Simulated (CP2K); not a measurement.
**USCS-MP2/ccGRB-D (density fitting, core potential, ngrids 4, ri svd yes, wfc cutoff 150 Ry) run of CH2BCl (SMILES B[C]Cl)**

Aim: the vertical electron affinity of CH2BCl at USCS-MP2/ccGRB-D (density fitting, core potential, ngrids 4, ri svd yes, wfc cutoff 150 Ry), from 2 runs. 

The results are computed with CP2K 2026.2.

1 further run of the same task is left out (it didn't finish).

### Step 1. The structure to begin with

The species is CH2BCl (5 atoms), meant as a triplet with charge 0. As SMILES, `B[C]Cl`. Geometry: relaxed at GFN2-xTB.

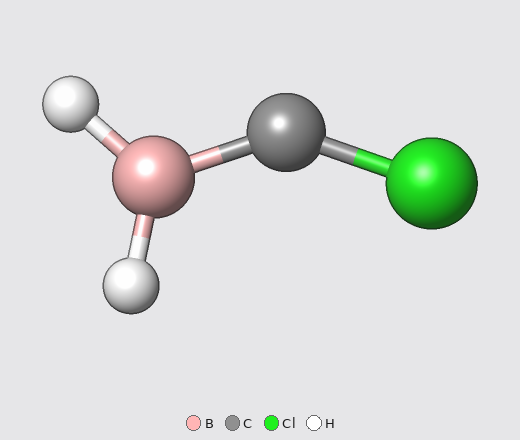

Viewed from a chosen angle; boron pink, carbon grey, chlorine green, hydrogen white.

### Step 2. The energy at USCS-MP2/ccGRB-D (density fitting, core potential, ngrids 4, ri svd yes, wfc cutoff 150 Ry)

File molecule.xyz:

```xyz
5

B      0.414180     0.139370    -0.472520
C     -0.487440     0.280880     0.684730
Cl    -1.470630    -0.583120     1.652980
H      0.575730    -0.915570    -0.969770
H      0.968160     1.078440    -0.895430
```

File calc.inp:

```
&GLOBAL
   PROJECT calc
   RUN_TYPE ENERGY
   PRINT_LEVEL MEDIUM
&END

&FORCE_EVAL
   METHOD Quickstep
   &DFT
      BASIS_SET_FILE_NAME BASIS_ccGRB_UZH
      POTENTIAL_FILE_NAME POTENTIAL_UZH
      AUTO_BASIS RI_AUX LARGE
      MULTIPLICITY 3
      UKS T
      &QS
         METHOD GPW
         EPS_DEFAULT 1.0E-10
      &END
      # real-space grids
      &MGRID
         CUTOFF 280
         REL_CUTOFF 60
         NGRIDS 4
      &END
      &POISSON
         PERIODIC NONE
         POISSON_SOLVER WAVELET
      &END
      # SCF settings
      &SCF
         SCF_GUESS ATOMIC
         EPS_SCF 1.0E-07
         MAX_SCF 50
         &OT
            MINIMIZER DIIS
            PRECONDITIONER FULL_ALL
         &END
         &OUTER_SCF
            EPS_SCF 1.0E-07
            MAX_SCF 5
         &END
      &END
      # functional
      &XC
         &XC_FUNCTIONAL NONE
         &END
         &HF
            FRACTION 1
            &SCREENING
               EPS_SCHWARZ 1.0E-09
            &END
            &MEMORY
               MAX_MEMORY 1050
            &END
         &END
         # correlation from orbitals
         &WF_CORRELATION
            &RI_MP2
            &END
            SCALE_S 1.2
            SCALE_T 0.333333
            MEMORY 900
            &INTEGRALS
               ERI_METHOD GPW
               &WFC_GPW
                  CUTOFF 150
                  REL_CUTOFF 35
               &END
            &END
            &RI
               DO_SVD T
               EPS_SVD 1.0E-8
            &END
         &END
      &END
      # extra output
      &PRINT
         &MOMENTS
            PERIODIC F
            REFERENCE COM
            MAX_MOMENT 1
         &END
         &MO_CUBES
            NLUMO 5
            NHOMO -1
            WRITE_CUBE F
         &END
         &HIRSHFELD OFF
         &END
      &END
   &END
   # structure
   &SUBSYS
      &CELL
         ABC 12.6 12.6 12.6
         PERIODIC NONE
      &END
      &TOPOLOGY
         COORD_FILE_NAME molecule.xyz
         COORD_FILE_FORMAT XYZ
         &CENTER_COORDINATES
         &END
      &END
      &KIND B
         BASIS_SET ccGRB-D-q3
         POTENTIAL GTH-PBE0-q3
      &END
      &KIND C
         BASIS_SET ccGRB-D-q4
         POTENTIAL GTH-PBE0-q4
      &END
      &KIND Cl
         BASIS_SET ccGRB-D-q7
         POTENTIAL GTH-PBE0-q7
      &END
      &KIND H
         BASIS_SET ccGRB-D-q1
         POTENTIAL GTH-PBE0-q1
      &END
   &END
&END
```

On the command line:

```
$ OMP_NUM_THREADS=1 cp2k.psmp calc.inp > calc.out
```

The program printed:

```text
CP2K| version string:                                       CP2K version 2026.2
[...]
 GLOBAL| Method name                                                        CP2K
[...]
 GLOBAL| Run type                                                         ENERGY
[...]
 DFT| Spin unrestricted (spin-polarized) Kohn-Sham calculation               UKS
 DFT| Multiplicity                                                             3
[...]
 DFT| Charge                                                                   0
[...]
 QS| Method:                                                                 GPW
[...]
 QS| Density cutoff [a.u.]:                                                140.0
[...]
 QS| Relative density cutoff [a.u.]:                                        30.0
[...]
                             - Atoms:                                          5
[...]
                             - Spherical basis functions:                     49
[...]
 Number of electrons:                                                          9
[...]
     1 OT DIIS     0.15E+00    2.0     0.07792134       -22.6406376855 -2.26E+01
[...]
    35 OT DIIS     0.15E+00    1.1     0.00000009       -24.0153996787 -3.98E-12
  *** SCF run converged in    35 steps ***
[...]
  Overlap energy of the core charge distribution:               0.00000265770478
  Self energy of the core charge distribution:                -55.88290106505176
  Core Hamiltonian energy:                                     14.76148653298688
  Hartree energy:                                              22.99944680940360
  Exchange-correlation energy:                                  0.00000000000000
  Hartree-Fock Exchange energy:                                -5.89343461372554
  Total energy:                                               -24.01539967868204
[...]
                     Mulliken Population Analysis
 #  Atom  Element  Kind  Atomic population (alpha,beta) Net charge  Spin moment
       1     B        1         1.602177     1.470544    -0.072722     0.131633
       2     C        2         2.848250     1.119052     0.032698     1.729198
       3     Cl       3         3.550124     3.459322    -0.009446     0.090802
       4     H        4         0.514792     0.471824     0.013383     0.042968
       5     H        4         0.484656     0.479258     0.036086     0.005399
 # Total charge and spin        9.000000     7.000000    -0.000000     2.000000
[...]
  Dipole moment [Debye]
    X= -0.2843792E-02 Y= -0.1459499E-02 Z=  0.3883347E-02  Total=      0.0050297
[...]
 WARNING : did not converge in ot_eigensolver
 number of iterations          299  exceeded maximum
 current gradient / target gradient   1.7677334710015641E-005  /    1.0000000000000001E-005
[...]
 WARNING : did not converge in ot_eigensolver
 number of iterations          299  exceeded maximum
 current gradient / target gradient   1.4503676019585844E-005  /    1.0000000000000001E-005
[...]
 HOMO - LUMO gap [eV] :   13.808206
[...]
 *** WARNING in pw/ps_wavelet_methods.F:234 :: Density non-zero on the ***
 *** edges of the unit cell: wrong results in WAVELET solver           ***
 *** WARNING in pw/ps_wavelet_methods.F:234 :: Density non-zero on the ***
 *** edges of the unit cell: wrong results in WAVELET solver           ***
 *** WARNING in pw/ps_wavelet_methods.F:234 :: Density non-zero on the ***
 *** edges of the unit cell: wrong results in WAVELET solver           ***
 *** WARNING in pw/ps_wavelet_methods.F:234 :: Density non-zero on the ***
 *** edges of the unit cell: wrong results in WAVELET solver           ***
[...]
 ENERGY| Total FORCE_EVAL ( QS ) energy [hartree]            -24.304338592475609
[...]
```

Wall time 2.6 min (1 thread of Arm Neoverse V1, shared host); peak memory 0.87 GiB.

### Step 3. The doublet anion, same level

molecule.xyz is that of step 2.

File mol.inp:

```
&GLOBAL
 PROJECT mol
 RUN_TYPE ENERGY
 PRINT_LEVEL MEDIUM
&END GLOBAL

&FORCE_EVAL
 METHOD QUICKSTEP
 &DFT
  BASIS_SET_FILE_NAME BASIS_ccGRB_UZH
  POTENTIAL_FILE_NAME POTENTIAL_UZH
  AUTO_BASIS RI_AUX LARGE
  CHARGE -1
  MULTIPLICITY 2
  UKS T
  # Quickstep
  &QS
   METHOD GPW
   EPS_DEFAULT 1.0E-10
  &END QS
  &MGRID
   CUTOFF 280
   REL_CUTOFF 60
   NGRIDS 4
  &END MGRID
  # isolated system
  &POISSON
   PERIODIC NONE
   POISSON_SOLVER WAVELET
  &END POISSON
  # self-consistent field
  &SCF
   SCF_GUESS ATOMIC
   EPS_SCF 1.0E-07
   MAX_SCF 30
   &OT
    MINIMIZER DIIS
    PRECONDITIONER FULL_SINGLE_INVERSE
   &END OT
   &OUTER_SCF
    EPS_SCF 1.0E-07
    MAX_SCF 10
   &END OUTER_SCF
  &END SCF
  # exchange and correlation
  &XC
   &XC_FUNCTIONAL NONE
   &END XC_FUNCTIONAL
   # exact exchange
   &HF
    FRACTION 1
    &SCREENING
     EPS_SCHWARZ 1.0E-09
    &END SCREENING
    &MEMORY
     MAX_MEMORY 1050
    &END MEMORY
   &END HF
   # correlation from orbitals
   &WF_CORRELATION
    &RI_MP2
    &END RI_MP2
    SCALE_S 1.2
    SCALE_T 0.333333
    MEMORY 900
    &INTEGRALS
     ERI_METHOD GPW
     &WFC_GPW
      CUTOFF 150
      REL_CUTOFF 35
     &END WFC_GPW
    &END INTEGRALS
    &RI
     DO_SVD T
     EPS_SVD 1.0E-8
    &END RI
   &END WF_CORRELATION
  &END XC
  # extra output
  &PRINT
   &MOMENTS
    PERIODIC F
    REFERENCE COM
    MAX_MOMENT 1
   &END MOMENTS
   &MO_CUBES
    NLUMO 1
    NHOMO -1
    WRITE_CUBE F
   &END MO_CUBES
   &HIRSHFELD OFF
   &END HIRSHFELD
  &END PRINT
 &END DFT
 # atoms, cell and kinds
 &SUBSYS
  # box in angstrom
  &CELL
   ABC 12.6 12.6 12.6
   PERIODIC NONE
  &END CELL
  &TOPOLOGY
   COORD_FILE_NAME molecule.xyz
   COORD_FILE_FORMAT XYZ
   &CENTER_COORDINATES
   &END CENTER_COORDINATES
  &END TOPOLOGY
  &KIND B
   BASIS_SET ccGRB-D-q3
   POTENTIAL GTH-PBE0-q3
  &END KIND
  &KIND C
   BASIS_SET ccGRB-D-q4
   POTENTIAL GTH-PBE0-q4
  &END KIND
  &KIND Cl
   BASIS_SET ccGRB-D-q7
   POTENTIAL GTH-PBE0-q7
  &END KIND
  &KIND H
   BASIS_SET ccGRB-D-q1
   POTENTIAL GTH-PBE0-q1
  &END KIND
 &END SUBSYS
&END FORCE_EVAL
```

On the command line:

```
$ OMP_NUM_THREADS=1 cp2k.psmp -i mol.inp -o mol.out
```

The program printed (excerpt; [...] marks lines left out):

```text
CP2K| version string:                                       CP2K version 2026.2
[...]
 GLOBAL| Method name                                                        CP2K
[...]
 GLOBAL| Run type                                                         ENERGY
[...]
 DFT| Spin unrestricted (spin-polarized) Kohn-Sham calculation               UKS
 DFT| Multiplicity                                                             2
[...]
 DFT| Charge                                                                  -1
[...]
 QS| Method:                                                                 GPW
[...]
 QS| Density cutoff [a.u.]:                                                140.0
[...]
 QS| Relative density cutoff [a.u.]:                                        30.0
[...]
                             - Atoms:                                          5
[...]
                             - Spherical basis functions:                     49
[...]
 Number of electrons:                                                          9
[...]
     1 OT DIIS     0.80E-01    2.0     0.08293999       -22.8221911515 -2.28E+01
[...]
    23 OT DIIS     0.80E-01    1.1     0.00000009       -24.0220932662 -4.74E-12
  *** SCF run converged in    23 steps ***
[...]
  Overlap energy of the core charge distribution:               0.00000265770478
  Self energy of the core charge distribution:                -55.88290106505176
  Core Hamiltonian energy:                                     14.93459051797661
  Hartree energy:                                              23.01240920437090
  Exchange-correlation energy:                                  0.00000000000000
  Hartree-Fock Exchange energy:                                -6.08619458122339
  Total energy:                                               -24.02209326622286
[...]
                     Mulliken Population Analysis
 #  Atom  Element  Kind  Atomic population (alpha,beta) Net charge  Spin moment
       1     B        1         1.414156     2.068374    -0.482530    -0.654218
       2     C        2         2.831716     1.362540    -0.194256     1.469176
       3     Cl       3         3.618184     3.567570    -0.185754     0.050614
[...]
  Dipole moment [Debye]
    X= -0.3630793E+01 Y= -0.1465836E+01 Z=  0.4070008E+01  Total=      5.6476807
[...]
 HOMO - LUMO gap [eV] :   10.377262
[...]
 ENERGY| Total FORCE_EVAL ( QS ) energy [hartree]            -24.343302198775955
[...]
```

Wall time 2.9 min (1 thread of Arm Neoverse V1, shared host); peak memory 0.87 GiB.

### Step 4. What came out

At USCS-MP2/ccGRB-D (density fitting, core potential, ngrids 4, ri svd yes, wfc cutoff 150 Ry):

| quantity | value |
| --- | --- |
| triplet CH2BCl: total energy | -24.30434 Eh |
| triplet CH2BCl: dipole moment (of the density that the program reports) | 0.01 D |
| triplet CH2BCl: HOMO energy (Hartree–Fock orbitals) (highest over α and β) | -10.48 eV |
| triplet CH2BCl: LUMO energy (Hartree–Fock orbitals) (lowest over α and β) | 0.68 eV |
| triplet CH2BCl: correlation energy | -288.9 mEh |
| triplet CH2BCl: ⟨S²⟩ of the reference determinant | 2.020 |
| doublet anion: total energy | -24.34330 Eh |
| doublet anion: HOMO energy (Hartree–Fock orbitals) (highest over α and β) | -1.15 eV |
| doublet anion: LUMO energy (Hartree–Fock orbitals) (lowest over α and β) | 9.23 eV |
| doublet anion: correlation energy | -321.2 mEh |
| doublet anion: ⟨S²⟩ of the reference determinant | 1.016 |
| vertical electron affinity (to the doublet anion) | 1.060 eV |

In words: At fixed nuclei the extra electron is bound by 1.06 eV (102 kJ/mol). ⟨S²⟩ (doublet anion) is 1.02 where a pure doublet has 0.75: the reference is spin-contaminated.
